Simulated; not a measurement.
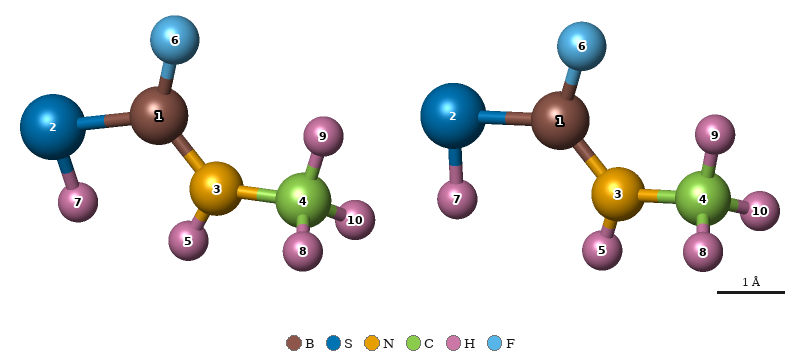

Two geometries of CH5BFNS, drawn at one scale. One is the start of a relaxation, the other its converged end. A ball-and-stick model, seen at a tilt.

The calculation used RKS B3LYP/def2-SVP. Settings: no spin polarisation; force threshold 0.03 eV/Å; at most 50 steps.

**Which one is relaxed?**

The right one is the relaxed one. The run was meant to prepare an end point of a later path (reaction) calculation, from a guessed geometry; whether the relaxed structure still is that end point isn't judged here. After 6 geometry steps the energy has fallen by 0.140 eV. Largest force component: 0.61 eV/Å at the start, 0.022 eV/Å at the end. The largest move after the best rigid fit is that of H7, 0.33 Å. Largest moves by element: H 0.33 Å, S 0.17 Å, F 0.16 Å, B 0.12 Å, N 0.11 Å, C 0.04 Å. Near-neighbour distances that change, for instance: B1–S2 1.870 → 1.839 Å, B1–N3 1.390 → 1.401 Å, B1–F6 1.336 → 1.342 Å, N3–C4 1.448 → 1.453 Å. Among the angles between lasting bonds that change: B1–N3–H5 110.4° → 119.6°, S2–B1–N3 116.7° → 125.1°, B1–N3–C4 130.5° → 125.6°. The run took 15 s on 2 threads of Intel(R) Xeon(R) Platinum 8488C (Sapphire Rapids) (shared host), peak memory 0.22 GiB.
